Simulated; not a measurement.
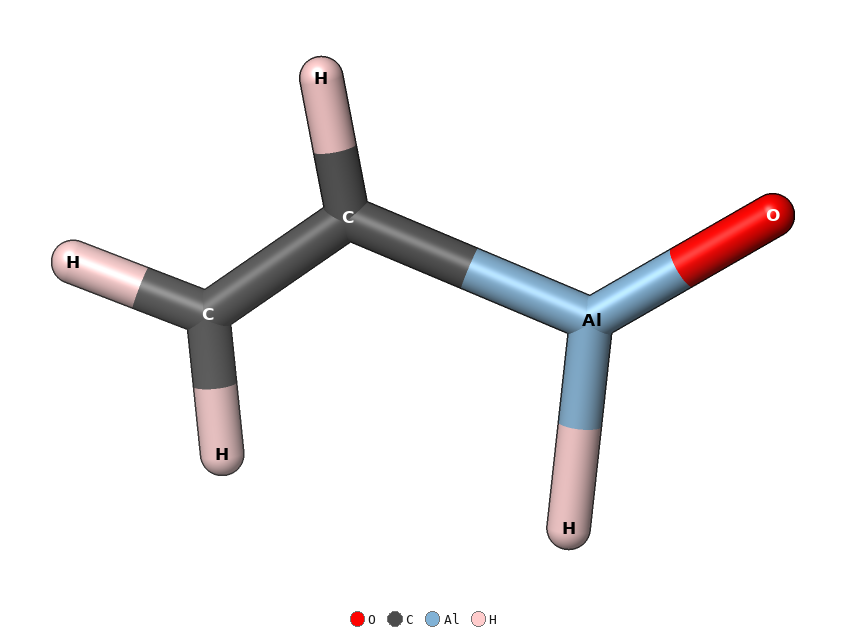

The species has charge −1 and is a spin singlet. Computed geometry: PBE0-D4/def2-TZVPD optimisation. No frequency run is at hand to confirm it as a minimum. Method: RKS PBE0-D4/def2-TZVPPD.

Predict the main results.

The species is C2H4AlO(-).
- HOMO energy (Kohn–Sham orbital): −1.10 eV
- dispersion correction: −13.0 kJ/mol

Timing: the PBE0-D4/def2-TZVPPD run behind this (8 atoms in its input) needed 3.2 s of wall time on 2 threads of Arm Neoverse V2. The host was shared, so the time is rough. The program was a development build.
